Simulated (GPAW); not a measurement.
# CdSnAs₂: crystal density minus free atoms

CdSnAs₂ in the tetragonal space group I4̄2d, with a = 6.201 Å and c = 12.206 Å. Plotted is the density by PBE in GPAW (a 450 eV cutoff and 4 × 4 × 4 k-points) minus the superposed densities of free spherical atoms, in a plane that holds the shortest Sn–As distance. The geometry is the one relaxed with PBE. Orange marks more electrons than in the free atoms, purple fewer; grey discs hide the 0.65 Å about each nucleus in or near the plane.

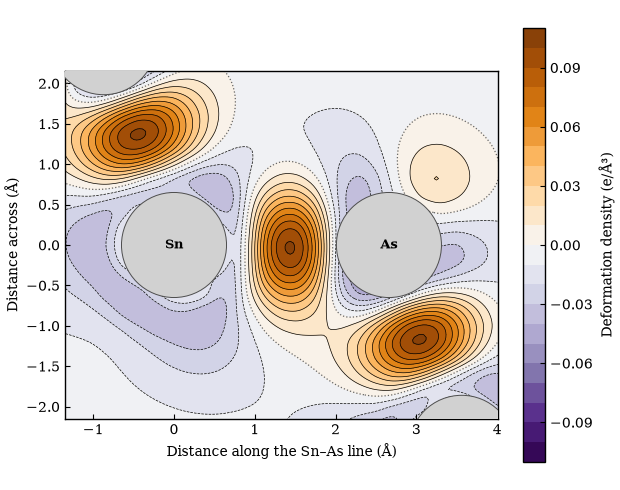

Sn and As are 2.66 Å apart, and the deformation density between them is highest about halfway, at 0.108 e/Å³. Such a ridge between two nuclei is what a covalent bond looks like: electrons are shared there. Summed over the region nearest to each atom, the charges are As −0.23 e, Sn +0.21 e and Cd +0.25 e (positive: electrons lost). In the whole cell, more than half an ångström from the nuclei, the deformation density runs from −0.068 to 0.110 e/Å³. The run says nothing on whether this crystal structure is the stable one.

Unless a measurement is named, the values are calculated.

Run time: 37 s on 4 MPI ranks of Arm Neoverse V1, shared host (GPAW, SCF and density, PBE, CdSnAs2, 8 atoms, k-mesh 4×4×4, cutoff 450 eV).
